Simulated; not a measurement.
# Layer-resolved density of states of 1T-SbSeBr bilayer

The density of states of 1T-SbSeBr bilayer, projected onto the atoms of each layer (PBE-D3(BJ), 12 × 12 k-points in the plane). Symbols along the top name the layers, the dashed line is the valence edge. The brightest or darkest 1 % of values share one colour.

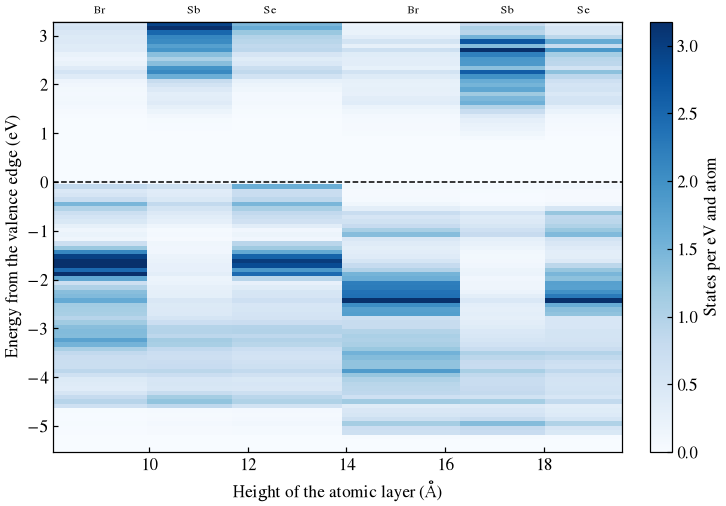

On this mesh of k-points the gap is 0.87 eV, and no layer has states in it. In the top 1 eV of the valence band the Se layer at 12.4 Å has the most states per atom (0.78 per eV), in the lowest 1 eV of the conduction band the Sb layer at 17.3 Å (0.66). Only some of the empty bands were computed, so the map stops below the last of them and may lack states near its top. Spin–orbit coupling is left out. Whether such a sheet can be made isn't tested here.

The run (SCF, bands and DOS, PBE-D3(BJ), SbSeBr, 6 atoms, k-mesh 12×12×1, cutoff 420 eV) took 16 s on 4 threads of Intel Xeon 6975P-C (Granite Rapids), shared host.
